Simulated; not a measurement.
# Single-point calculation, with input and output: WSi₃C₂

- system: WSi₃C₂ (6 atoms in the cell)
- method: DFT PBE, scalar-relativistic, plane waves, PAW, no spin polarisation

The structure was made by a generator, so it may or may not be a known phase. Figures and captions count atoms from 1; the log counts them from 0 in places.

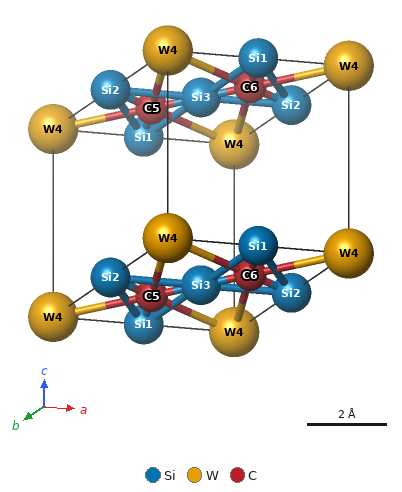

Figure 1. The structure (ball-and-stick view of the cell of the calculation, seen at an oblique angle; atoms are numbered from 1 in the order of the input).

## Results in brief

- outcome: converged
- space group (tolerance 0.01 Å): P6/mmm (191)
- electrons treated: 34
- free energy: −12750.0993 eV
- Fermi energy: 6.820 eV
- gap on the k-point mesh: none (metallic)
- pressure: 141.40 GPa
- largest force (length of the vector): under 0.001 eV/Å
- hardware: 1 thread of Intel Xeon @ 2.50GHz (Skylake/Cascade Lake), 189 GiB of memory available, shared host
- wall time: 9.9 s
- peak memory: 0.4 GiB

## Notes

Spin–orbit coupling is left out, which matters for W.

## Input
```yaml
crystal:
  lattice:
    - [4.67854664, 0.0, 0.0]
    - [-2.33927332, 4.05174024, 0.0]
    - [0.0, 0.0, 5.7468291]
  atoms:
    - { symbol: Si, position: [0.5, 0.0, 0.0] }
    - { symbol: Si, position: [0.0, 0.5, 0.0] }
    - { symbol: Si, position: [0.5, 0.5, 0.0] }
    - { symbol: W, position: [0.0, 0.0, 0.0] }
    - { symbol: C, position: [0.33333333, 0.66666667, 0.0] }
    - { symbol: C, position: [0.66666667, 0.33333333, 0.0] }
basis:
  ecutwfc: 420
kpoints:
  mp_grid: { grid: [6, 6, 4] }
hamiltonian:
  xc: pbe
scf:
  occupations: { method: gaussian, width: 0.1 }
  lower_state_search: "off"
output:
  forces: true
  stress: true
  eigenvalues: true
```

Command:
```bash
dft run input.yaml --threads 1 --pin off --max-ram 2560MiB --backend cpu --events-out ev --progress --plain --runs-dir out
```

## Log
```
Engine: dft, x86_64-unknown-linux-gnu
Pseudopotentials: kind: paw
Pseudopotential: Si, paw, valence charge 4, recommended cutoff 420 eV (normal), Si.paw
Pseudopotential: W, paw, valence charge 14, recommended cutoff 420 eV (normal), W.paw
Pseudopotential: C, paw, valence charge 4, recommended cutoff 420 eV (normal), C.paw
Functional definition: PBE
  parameter kappa = 0.804
  parameter beta = 0.06672455060314922
  exchange = pbe_x(kappa = kappa, mu = beta*pi^2/3)
  correlation = pbe_c(beta = beta)
Crystal: 6 atoms, lattice volume = 108.938 Å³
Basis set: ecut = 420 eV, 2149 PW (Γ), exchange–correlation on 64×64×80 points (8 copies of the dense FFT grid, shifted against one another)
Bands: 23, of which v1, the nominal top of the filled ones, is band 17 counted from 1 (16 counted from 0)
Symmetry: 24 space group operations
Space group: P6/mmm (ITA 191), of the structure as read, at distance tolerance 4.8e-5 Å
k-points: 21 of 144
Non-local potential: Si, projectors of the file, l = 0: 2, l = 1: 2, l = 2: 2
Non-local potential: W, projectors of the file, l = 0: 3, l = 1: 2, l = 2: 2, l = 3: 1
Non-local potential: C, projectors of the file, l = 0: 2, l = 1: 2, l = 2: 1
PAW form: soft (Blöchl's): semilocal exchange-correlation on the pseudo side does not see the compensation charge
PAW one-centre angular grid: Si, 110 points (default); XC on 64 Gauss nodes
PAW one-centre angular grid: W, 590 points (default); XC on 64 Gauss nodes
PAW one-centre angular grid: C, 110 points (default); XC on 64 Gauss nodes
Initial density: superposition of atomic densities (neutral atoms: chi_scale 0, normalization atom), corrected by the library's trained network
Initial wavefunctions: pseudopotential atomic-orbital guess
Functional: x = pbe(κ = 0.804, μ = 0.2195149727645171), c = pbe(β = 0.06672455060314922)
SCF iter   1: F=—  HF=-12750.242708 eV  |F-HF|=—  |Δ(HF+E_count)|=         —  Δρ=3.35e-2  dr2=9.68e-1  ethr=1.77e-3  ⟨swp⟩=7.9  Hψ=3056  notcnv=0
preconditioner: auto → LDOS  [metal: Δε(μ)=0.036 eV  Ē_g=9.669 eV  σ=0.100 eV  W_gap=0.20  n_scr=22 (ndim 8)  ℏωp=18.1 eV  f_vac=0.305  D(μ)=5.61/eV (n_scr^D=52)  β→1.0]
SCF iter   2: F=—  HF=-12750.193556 eV  |F-HF|=—  |Δ(HF+E_count)|=   4.92e-2  Δρ=2.07e-2  dr2=4.74e-1  ethr=1.77e-3  ⟨swp⟩=2.7  Hψ=1139  notcnv=0  defer=23
SCF iter   3: F=—  HF=-12750.095048 eV  |F-HF|=—  |Δ(HF+E_count)|=   9.85e-2  Δρ=5.60e-3  dr2=3.53e-2  ethr=1.39e-3  ⟨swp⟩=2.3  Hψ=734  notcnv=0  defer=23
SCF iter   4: F=—  HF=-12750.100167 eV  |F-HF|=—  |Δ(HF+E_count)|=   5.12e-3  Δρ=2.07e-3  dr2=8.71e-3  ethr=1.04e-4  ⟨swp⟩=2.0  Hψ=688  notcnv=0  defer=21
SCF iter   5: F=—  HF=-12750.099056 eV  |F-HF|=—  |Δ(HF+E_count)|=   1.11e-3  Δρ=4.10e-4  dr2=2.29e-4  ethr=2.56e-5  ⟨swp⟩=2.4  Hψ=704  notcnv=0  defer=21
SCF iter   6: F=—  HF=-12750.099109 eV  |F-HF|=—  |Δ(HF+E_count)|=   5.38e-5  Δρ=1.22e-4  dr2=2.50e-5  ethr=6.74e-7  ⟨swp⟩=2.5  Hψ=825  notcnv=0  defer=21
SCF iter   7: F=—  HF=-12750.099253 eV  |F-HF|=—  |Δ(HF+E_count)|=   1.43e-4  Δρ=2.81e-5  dr2=7.01e-7  ethr=7.35e-8  ⟨swp⟩=2.4  Hψ=675  notcnv=0  defer=21
SCF iter   8: F=-12750.099253 eV  HF=-12750.099253 eV  |F-HF|=9.59e-9  |Δ(HF+E_count)|=   1.25e-7  Δρ=7.65e-6  dr2=5.37e-8  ethr=2.94e-10  ⟨swp⟩=12.2  Hψ=2903  notcnv=0
SCF 1 converged in 8 iterations: F = -12750.099253 eV  dr2 = 5.37e-8
  greatest PAW one-centre occupation: 1.000 electrons in one spin orbital (limit 2), on the W atom at site 3 (counted from 0), in its partial waves of l = 0
```

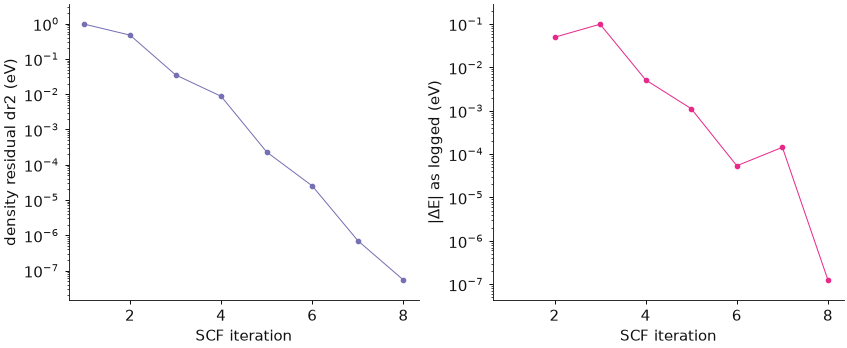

Figure 2. Convergence of the self-consistent field: density residual dr2 and size of the energy change against the SCF iteration. The residual falls at every step.

```
SCF converged after 8 iterations
Free energy (F): -12750.099253 eV
Harris-Foulkes:  -12750.099253 eV  (|F-HF|=9.59e-9)
Internal energy: -12750.074182 eV  (E = F + TS)
E sigma→0 (E₀):  -12750.086718 eV
Entropy (-TS):   -0.025071 eV (-4.178 meV/atom)
Fermi energy:    6.820175 eV
--- Per-component energies (eV) ---
  E_band       = -317.267800
  E_kinetic    = 865.190198
  E_local      = -3508.423765  (includes V_loc(G=0)·N_el)
  E_nonlocal   = 189.860912
  E_hartree    = 1416.434308
  E_xc         = -560.186092
  E_vxc        = -537.719855  (∫ρ·V_xc dr)
  E_paw        = -10312.589670  (= ΣΔE_a)
  E_vpaw       = -159.034294  (= ΣTr[D̂ρ^β])
  E_aug_tail   = -0.000030  (compensation charges beyond the density's cutoff)
  E_ewald      = -840.360043
  E_smearing   = -0.025071  (= −TS)
  E_closure    = -0.000000  (closes the sum)
  Σ components = -12750.099253   (vs F -12750.099253, Δ=0.00e0)
--- Forces (eV/Å), atoms counted from 1 ---
  atom   1  Si    -0.00000000    -0.00000000     0.00000000
  atom   2  Si     0.00000000     0.00000000     0.00000000
  atom   3  Si     0.00000000     0.00000000     0.00000000
  atom   4  W     -0.00000000    -0.00000000     0.00000000
  atom   5  C     -0.00000000    -0.00000000     0.00000000
  atom   6  C     -0.00000000     0.00000000     0.00000000
  max |Σ_I F_I| component: 7.40e-17 eV/Å
--- Stress (GPa, compression-positive) ---
      212.829355       0.000000       0.000000
        0.000000     212.829355       0.000000
        0.000000       0.000000      -1.457384
  P = ⅓ Tr σ = 141.4004 GPa (1414.004 kbar)
--- Band table (eV; the first three rows and the last of 21) ---
  k-point 0: bands = ["-65.4213", "-30.1053", "-30.1053", "-29.9065", "-11.8423", "-8.2207", "-4.4536", "-4.4536", "-1.6752", "-1.6752", "-1.2985", "1.6312", "4.1284", "5.9865", "5.9865", "6.0654", "7.4718", "7.4718", "8.7457", "8.7457", "9.6279", "9.6279", "10.6594"]
  k-point 1: bands = ["-65.4213", "-30.1053", "-30.1053", "-29.9065", "-11.8413", "-8.2204", "-4.4530", "-4.4530", "-1.6745", "-1.6745", "-1.3323", "1.6257", "4.2037", "5.9654", "5.9654", "6.3343", "7.4726", "7.4726", "8.6798", "8.6798", "9.5781", "9.6521", "9.6521"]
  k-point 2: bands = ["-65.4213", "-30.1052", "-30.1052", "-29.9065", "-11.8403", "-8.2201", "-4.4522", "-4.4522", "-1.6738", "-1.6738", "-1.3653", "1.6203", "4.2711", "5.9446", "5.9446", "6.7656", "7.4735", "7.4735", "8.6173", "8.6173", "8.6842", "9.6760", "9.6760"]
  k-point 20: bands = ["-65.4205", "-30.1197", "-30.1197", "-29.9062", "-10.2174", "-10.2174", "-5.5391", "-2.4847", "-2.4847", "-0.3378", "-0.3347", "-0.3347", "5.0303", "5.0303", "5.2744", "6.3813", "6.6996", "6.6996", "7.2435", "9.9803", "9.9803", "11.7884", "12.0298"]
```

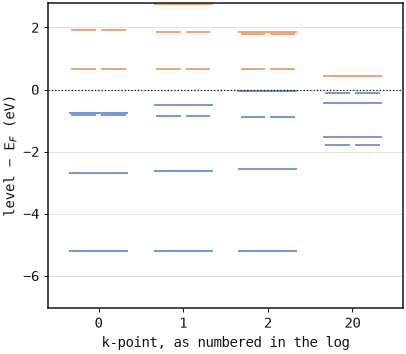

Figure 3. Kohn–Sham levels near the Fermi level (dotted) at the few k-points that the log prints; levels within 0.02 eV of each other stand side by side. The system is metallic on the full mesh.
